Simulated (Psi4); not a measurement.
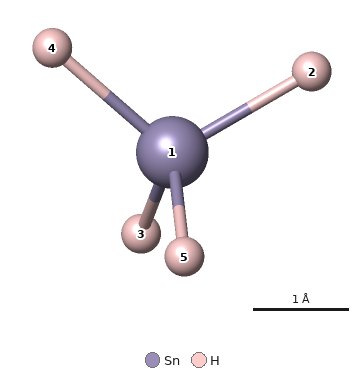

*The structure (ball-and-stick view, seen at a tilt; atoms are numbered from 1 in the order of the input). Sticks mark near contacts.*

Bond lengths as drawn: H–Sn 1.70 Å.

Single-point calculation, with input and output: SnH4

System: SnH4, SMILES [SnH4].
Method: HF/def2-SVP, RHF, core potentials def2 (Psi4 1.11).

The geometry comes from this level: PBE0-D4/def2-TZVP.

The input (input.inp):
```
memory 1600 MB

molecule molecule1 {
  0 1
  Sn     0.000030     0.000010     0.000040
  H      0.823920    -0.853480     1.222940
  H     -1.563610     0.403420     0.543140
  H     -0.116810    -0.974610    -1.392490
  H      0.856470     1.424640    -0.373640
  symmetry c1
}

set puream true
set scf_type pk

energy_value, wavefunction = energy('scf/def2-SVP', return_wfn=True)
```

Run on 1 thread of Intel Xeon (Sapphire Rapids), 16 GiB of memory available, shared host.

Command:
```bash
psi4 -n 1 input.inp input.out
```

What the program printed:
```
Psi4 1.11 release

   => Loading Basis Set <=

    Name: DEF2-SVP
    Role: ORBITAL
    Keyword: BASIS

    !!!  WARNING: ECP capability is in beta. Please check occupations closely.  !!!

         ---------------------------------------------------------
                                   SCF
                              RHF Reference
                        1 Threads,   1525 MiB Core
         ---------------------------------------------------------

  ==> Geometry <==

    Molecular point group: c1
    Full point group: C1

    Geometry (in Angstrom), charge = 0, multiplicity = 1:

       Center              X                  Y                   Z               Mass
    ------------   -----------------  -----------------  -----------------  -----------------
         SN           0.000001219797     0.000000569239     0.000001707716   119.902201630000
         H            0.823891219797    -0.853489430761     1.222901707716     1.007825032230
         H           -1.563638780203     0.403410569239     0.543101707716     1.007825032230
         H           -0.116838780203    -0.974619430761    -1.392528292284     1.007825032230
         H            0.856441219797     1.424630569239    -0.373678292284     1.007825032230

  Running in c1 symmetry.

  Rotational constants: A =      2.16125  B =      2.16104  C =      2.16051 [cm^-1]
  Rotational constants: A =  64792.60171  B =  64786.46286  C =  64770.59466 [MHz]
  Nuclear repulsion =   28.473969965174199

  Charge       = 0
  Multiplicity = 1
  Electrons    = 26
  Nalpha       = 13
  Nbeta        = 13

  ==> Algorithm <==

  SCF Algorithm Type is PK.
  DIIS enabled.
  MOM disabled.
  Fractional occupation disabled.
  Guess Type is SAD.
  Energy threshold   = 1.00e-06
  Density threshold  = 1.00e-06
  Integral threshold = 1.00e-12

  ==> Primary Basis <==

  Basis Set: DEF2-SVP
    Blend: DEF2-SVP
    Number of shells: 22
    Number of basis functions: 46
    Number of Cartesian functions: 48
    Spherical Harmonics?: true
    Max angular momentum: 2

  Core potential: DEF2-SVP
    Number of shells: 4
    Number of ECP primitives: 18
    Number of ECP core electrons: 28
    Max angular momentum: 3

  ==> Integral Setup <==

  Using in-core PK algorithm.
   Calculation information:
      Number of atoms:                   5
      Number of AO shells:              22
      Number of primitives:             43
      Number of atomic orbitals:        48
      Number of basis functions:        46

      Integral cutoff                 1.00e-12
      Number of threads:                 1

  Performing in-core PK
  Using 1169642 doubles for integral storage.
  We computed 32131 shell quartets total.
  Whereas there are 32131 unique shell quartets.

  ==> DiskJK: Disk-Based J/K Matrices <==

    J tasked:                  Yes
    K tasked:                  Yes
    wK tasked:                  No
    Memory [MiB]:             1144
    Schwarz Cutoff:          1E-12

  Minimum eigenvalue in the overlap matrix is 1.9541725022E-02.
  Reciprocal condition number of the overlap matrix is 4.8598386335E-03.
    Using symmetric orthogonalization.

  ==> Pre-Iterations <==

  SCF Guess: Superposition of Atomic Densities via on-the-fly atomic UHF (no occupation information).

   -------------------------
    Irrep   Nso     Nmo
   -------------------------
     A         46      46
   -------------------------
    Total      46      46
   -------------------------

  ==> Iterations <==

                        Total Energy        Delta E     RMS |[F,P]|

   @RHF iter SAD:  -213.79203263511781   -2.13792e+02   0.00000e+00
   @RHF iter   1:  -215.62715995575411   -1.83513e+00   2.81345e-03 DIIS/ADIIS
   @RHF iter   2:  -215.63271078220254   -5.55083e-03   7.45285e-04 DIIS/ADIIS
   @RHF iter   3:  -215.63310243308896   -3.91651e-04   1.05078e-04 DIIS/ADIIS
   @RHF iter   4:  -215.63312629862128   -2.38655e-05   1.27352e-05 DIIS
   @RHF iter   5:  -215.63312693992665   -6.41305e-07   2.44603e-06 DIIS
   @RHF iter   6:  -215.63312696758021   -2.76536e-08   4.80098e-07 DIIS
  Energy and wave function converged.

  ==> Post-Iterations <==

    Orbital Energies [Eh]
    ---------------------

    Doubly Occupied:

       1A     -5.863306     2A     -4.052244     3A     -4.052242
       4A     -4.052241     5A     -1.321001     6A     -1.321000
       7A     -1.320999     8A     -1.314517     9A     -1.314513
      10A     -0.680239    11A     -0.446441    12A     -0.446426
      13A     -0.446388

    Virtual:

      14A      0.136790    15A      0.136833    16A      0.136850
      17A      0.186319    18A      0.304036    19A      0.352844
      20A      0.352846    21A      0.352854    22A      0.475056
      23A      0.475065    24A      0.596786    25A      0.596831
      26A      0.596849    27A      0.779337    28A      0.992999
      29A      0.993023    30A      0.993087    31A      1.627754
      32A      1.627756    33A      1.627760    34A      1.819808
      35A      1.819839    36A      1.819876    37A      1.961324
      38A      1.961475    39A      2.009488    40A      2.198438
      41A      2.198549    42A      2.198593    43A     15.373465
      44A     15.373674    45A     15.373756    46A     52.352769

    Final Occupation by Irrep:
              A
    DOCC [    13 ]
    NA   [    13 ]
    NB   [    13 ]

  @RHF Final Energy:  -215.63312696758021

   => Energetics <=

    Nuclear Repulsion Energy =             28.4739699651741986
    One-Electron Energy =                -434.9510904852601811
    Two-Electron Energy =                 190.8439935525057649
    Total Energy =                       -215.6331269675802105

Computation Completed

Properties will be evaluated at   0.000000,   0.000000,   0.000000 [a0]

Properties computed using the SCF density matrix

 Multipole Moments:

 ------------------------------------------------------------------------------------
     Multipole            Electronic (a.u.)      Nuclear  (a.u.)        Total (a.u.)
 ------------------------------------------------------------------------------------

 L = 1.  Multiply by 2.5417464519 to convert [e a0] to [Debye]
 Dipole X            :          0.0003031           -0.0002235            0.0000796
 Dipole Y            :          0.0001459           -0.0001043            0.0000416
 Dipole Z            :          0.0004262           -0.0003129            0.0001132
 Magnitude           :                                                    0.0001445

 ------------------------------------------------------------------------------------

	total time  =          1 seconds =       0.02 minutes

    Psi4 run time: 0:00:01.21
```

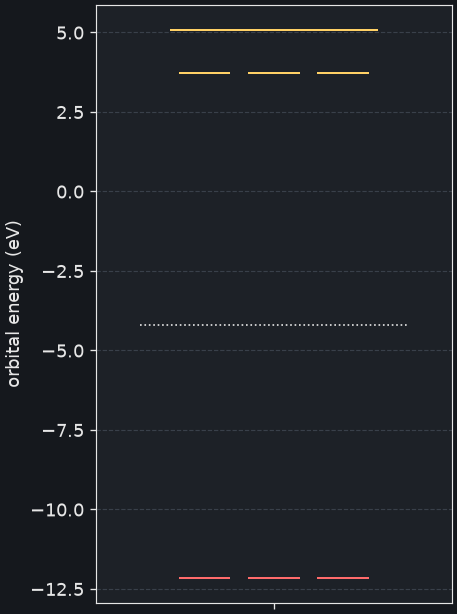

*Orbital energies near the frontier; the dotted line parts filled from empty levels, and levels within 0.02 eV of each other stand side by side.*

Highest filled −12.15 eV, lowest empty 3.72 eV, 15.87 eV apart.

Results in brief:

```csv
quantity,value
outcome,converged
total energy,−215.633127 hartree
basis functions,46
HOMO,−12.15 eV
LUMO,3.72 eV
dipole moment,0.00 D
wall time,2.2 s
peak memory,0.19 GiB
```
